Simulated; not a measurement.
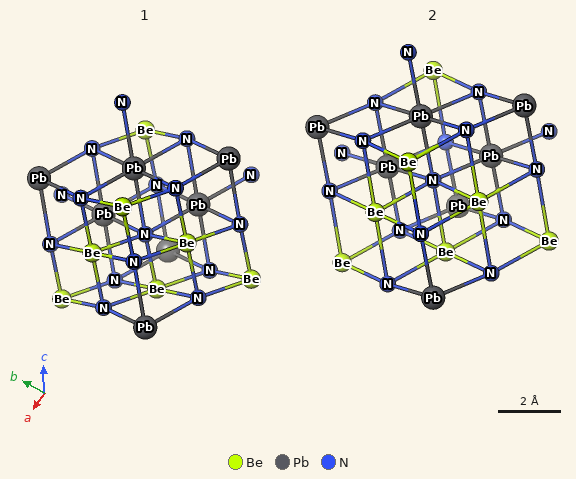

Two geometries of crystalline BePbN$_{2}$ (built on the LiGaO2-166 type type), drawn at one scale. One is the start of a relaxation, the other its converged end. Style: ball-and-stick. Shown: the atoms within 5.0 Å of the atom that moves most (axes of the conventional cell (3 times the calculation's cell)), from a free direction. Lengths and directions refer to the drawn axes.

All numbers below come from DFT, PBEsol, plane waves, PAW. (plane-wave cutoff 420 eV; k-point mesh 8 × 8 × 8; occupations fermi dirac; smearing width 0.03 eV; no spin polarisation; cell and atoms relaxed; force threshold 0.01 eV/Å; at most 120 steps)

Which one is relaxed?

Answer. Structure 1 is the relaxed one. The largest moves relative to the cell, 0.34 Å, are those of N atoms. Be and Pb stay in place. The drawn cell changes as follows: a = b 3.440 → 3.149 Å (−8.4 %), c 17.084 → 14.847 Å (−13.1 %); the volume changes by −27.1 %. Some distances before and after: Be–N 2.531 → 2.088 Å, N–Pb 2.362 → 2.324 Å. Bond angles that change, for instance: Pb–N–Pb 93.5° → 85.3°, N–Pb–N 93.5° → 85.3°, N–Pb–N 86.5° → 94.7°. The space group stays R-3m (No. 166). The energy falls by 514 meV per atom in 8 accepted moves (10 points after the start). The largest force component goes from 1.4 to 0.0002 eV/Å. Pressure: −19.51 GPa at the start and −0.01 GPa at the end. At 2 points the geometry stayed and the basis and grid were re-selected for the new cell (energy shift of 2.5 meV per atom at most each time). Cost: 56 s on 2 threads of Intel(R) Xeon(R) Processor @ 2.50GHz (Skylake/Cascade Lake), on a shared host, peak memory 0.42 GiB.
